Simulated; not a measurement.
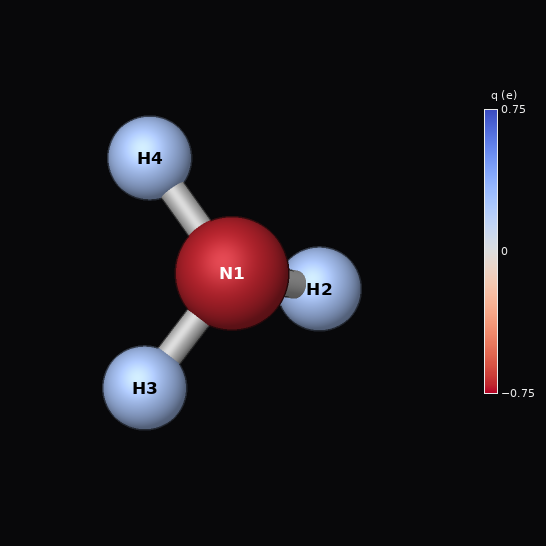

Atoms are coloured by their Mulliken charges. The geometry was computed by an optimisation with PBE0-D4/def2-TZVP. Level of theory: RKS PBE0-D4/def2-TZVP.

List the Mulliken charges.

| atom | value (e) |
| --- | --- |
| N1 | −0.70 |
| H2 | 0.23 |
| H3 | 0.23 |
| H4 | 0.23 |

Mulliken values depend strongly on the basis set and can even reverse the polarity of a bond.

Time and hardware: a run of the PBE0-D4/def2-TZVP relaxation behind this (4 atoms in its input) took 0.9 s (wall time) on 4 threads of Arm Neoverse V1. The host was shared, so the time is rough. The program was a development build.
